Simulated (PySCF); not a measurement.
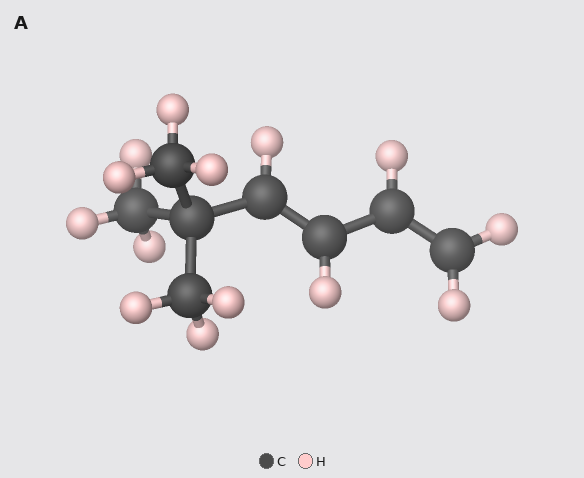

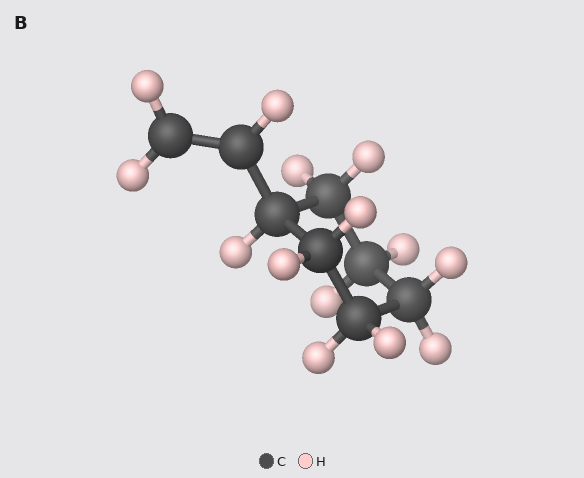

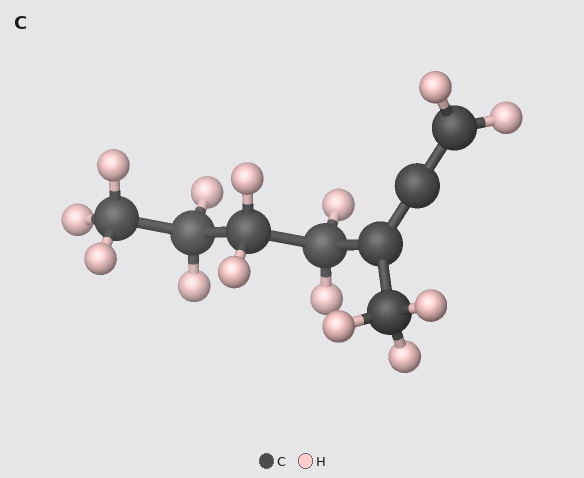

3 stationary structures of one formula. Geometries: GFN2-xTB. Electronic energies: PBE0/pcSseg-1 (PySCF 2.14.0), without zero-point energy. No frequency run is at hand to confirm each as a minimum. Each is one conformer, not always the lowest.

Are they conformers, stereoisomers or constitutional isomers?

Answer. They are constitutional isomers of C8H14: A `C=C/C=C/C(C)(C)C`, B `C=CC1CCCCC1`, C `C=C=C(C)CCCC`.

Rank them by energy, lowest first.

Answer. B is lowest; A lies 0.696 eV above it, C lies 1.284 eV above it.

Time and hardware: 3 timed runs behind this (PBE0/pcSseg-1 NMR shielding; inputs of 22 atoms) needed 34 to 40 s of wall time each, on one thread (processor not recorded).
